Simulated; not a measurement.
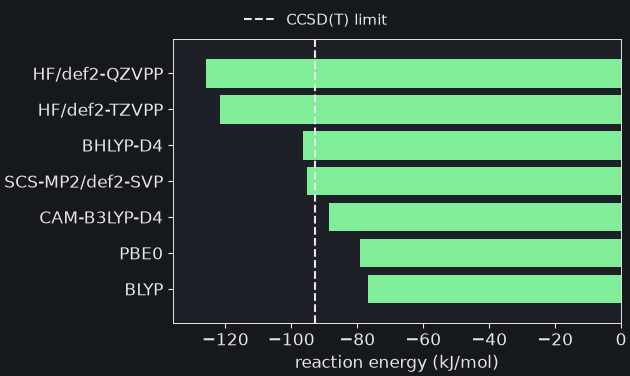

Electronic reaction energy of ZnSiH₃Cl ([SiH3][Zn][Cl]) + HCl (Cl) → ZnCl₂ ([Cl][Zn][Cl]) + SiH₄ ([SiH4]) (SMILES in brackets) at several levels (functionals in def2-TZVPP unless a basis is named), isolated molecules at PBE0-D4 triple-zeta geometries, minima by their frequencies, no zero-point or thermal terms. The line is frozen-core CCSD(T) at the basis limit (MP2 extrapolated from triple and quadruple zeta, plus CCSD(T) less MP2 in a smaller set). Choice of cores on heavy atoms: Zn/Cu 3s3p. No dispersion term is added to PBE0 and BLYP. The distance of SCS-MP2/def2-SVP to the limit includes basis error.

**Which level comes closest to the line (CCSD(T) limit), and which misses most?**

Closest SCS-MP2/def2-SVP (−95.4 kJ/mol), against −92.9 kJ/mol; farthest HF/def2-QZVPP (−125.8 kJ/mol).

**What do zero-point energy and temperature add?**

Zero-point change 2.9 kJ/mol; at 298.15 K and 1 bar the CCSD(T) limit plus thermal terms gives an enthalpy of reaction of −91.6 and a free energy of −85.9 kJ/mol (harmonic PBE0-D4 modes, ideal gas).

Known limits of this run: no scalar relativity up to krypton.
